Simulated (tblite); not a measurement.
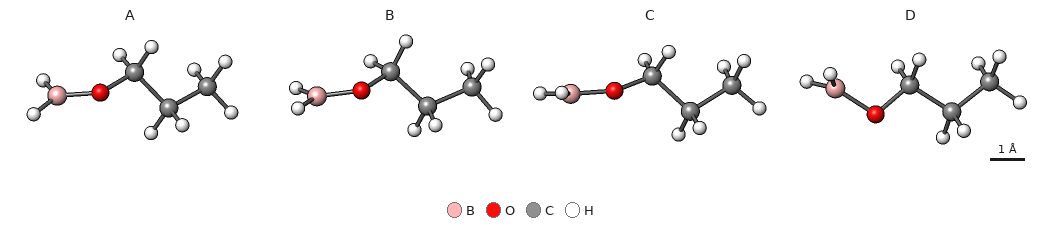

4 geometries from one relaxation of C3H9BO, in shuffled order. A ball-and-stick model, seen at a tilt.

Method: GFN2-xTB geometry optimisation, gas phase (tblite 0.8.0). 

> Order the frames from highest to lowest energy.

D, C, B, A. They are steps 0, 20, 32, 98, at +111.8 kJ/mol, +64.0 kJ/mol, +7.84 kJ/mol relative to the last. An H atom moves most after the best rigid fit: 1.36 Å. By element the largest moves are H 1.36 Å, O 0.86 Å, C 0.47 Å, B 0.26 Å. Some distances before and after: B–O 1.455 → 1.320 Å, C–H 1.117 → 1.088 Å, B–H 1.189 → 1.172 Å, C–C 1.513 → 1.529 Å. Among the angles between lasting bonds that change: B–O–C 109.8° → 124.9°, O–B–H 120.5° → 115.6°, H–B–H 118.9° → 122.0°. Among other motions, groups turn about B–O by about 90°, C–O by about 65°. Over 98 geometry steps the energy falls by 111.8 kJ/mol.

Cost: the GFN2-xTB geometry optimisation behind this (14 atoms in its input) took 0.65 s on one thread of Arm Neoverse N1, with a peak memory of 0.18 GiB. The host was shared with other jobs.
